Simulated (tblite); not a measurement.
# C4HF5N: geometry relaxation (part 3 of 3)

C4HF5N, multiplicity 2, SMILES N#C[C](C(F)F)C(F)(F)F; GFN2-xTB geometry optimisation, gas phase (tblite 0.8.0). It belongs to a series of runs on one base structure; here: H removed from sp3 C.

Geometry of the input (Å):
```
N  -0.5042  2.7026  0.0039
C  -0.2888  1.5934  0.1867
C  0.0088  0.1777  0.4663
C  -1.1809  -0.6596  0.0872
F  -1.4099  -0.4659  -1.2632
F  -0.9386  -2.0290  0.3064
C  1.2874  -0.1616  -0.2085
F  1.6409  -1.4829  -0.0004
F  1.1544  0.0833  -1.5669
F  2.3015  0.6579  0.2873
H  -2.0653  -0.4132  0.7152
```

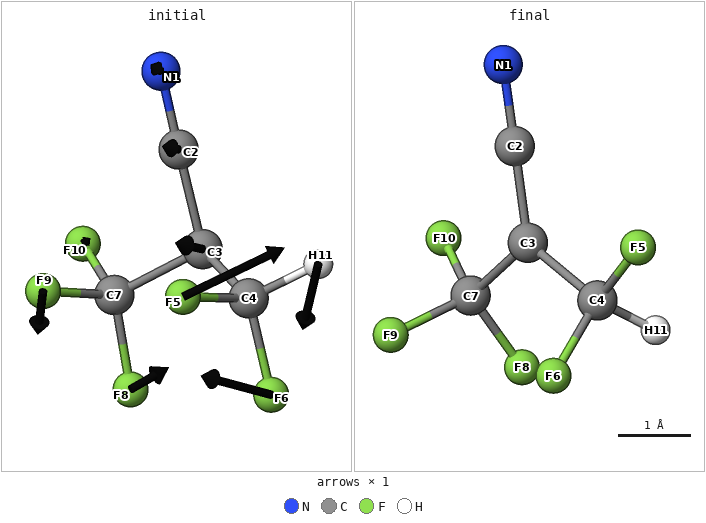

**Figure 1.** Before (left) and after (right) the relaxation, at one scale (ball-and-stick view, seen at a tilt). The black arrows give the displacements, at true length. The atom that moves furthest after the best rigid fit is F5 (1.58 Å). By element the largest moves are F 1.58 Å, H 1.27 Å, C 0.57 Å, N 0.22 Å. Among the contacts that change: C2–C3 1.473 → 1.369 Å, C7–F10 1.395 → 1.334 Å, C4–F6 1.408 → 1.352 Å, C7–F9 1.387 → 1.338 Å. Among the angles that change: C2–C3–C4 109.1° → 122.5°, C2–C3–C7 107.9° → 120.2°, F5–C4–H11 112.9° → 108.2°. Over 170 geometry steps the energy falls by 20.5 kcal/mol. The largest force component goes from 2.6 to 0.005 eV/Å. (Atoms are counted from 1 in the order of the input.)

**Results in brief**

```csv
quantity,value
outcome,converged
total energy,−967.2881 eV
wall time,1 s
peak memory,0.18 GiB
```

Hardware used: one thread of Arm Neoverse V1. The host was shared with other jobs.
